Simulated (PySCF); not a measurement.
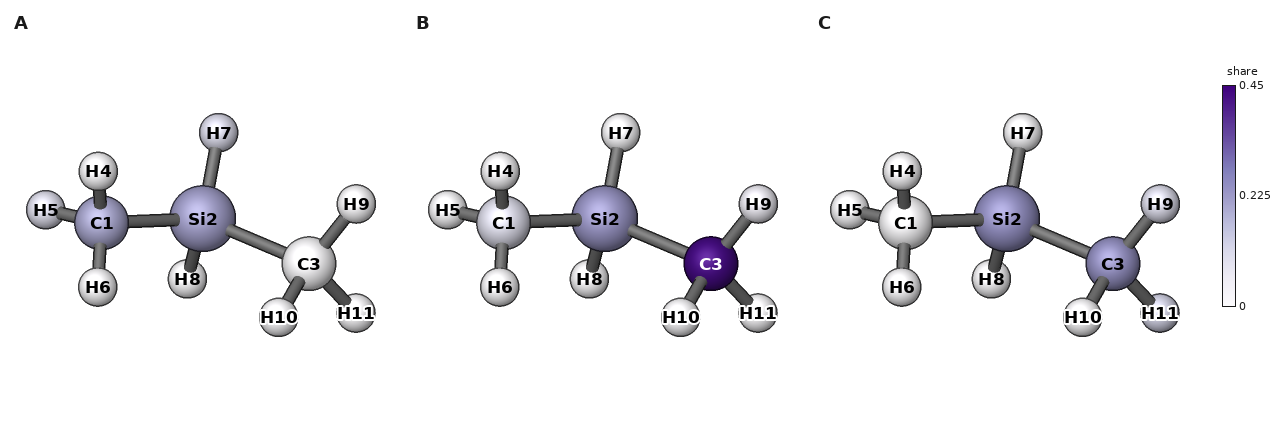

Each panel colours the atoms by their Löwdin share in one orbital (up to four of the largest shares; other atoms are shown as zero). Geometry: a distorted geometry made from a computed GFN2-xTB structure, not a minimum. Method: PBE0/def2-SVPD (PySCF 2.14.0).

**The panels show the HOMO, LUMO, LUMO+1, in some order. Which is which?**

A: LUMO+1, 0.75 eV; Si2 0.21, C1 0.20, H7 0.10, H5 0.09
B: HOMO, −8.47 eV; C3 0.43, Si2 0.23, C1 0.09, H9 0.05
C: LUMO, 0.32 eV; Si2 0.24, C3 0.24, H11 0.12, H9 0.10

Run time: the TDDFT PBE0/def2-SVPD run behind this (11 atoms in its input) took 6.9 s on one thread (processor not recorded).
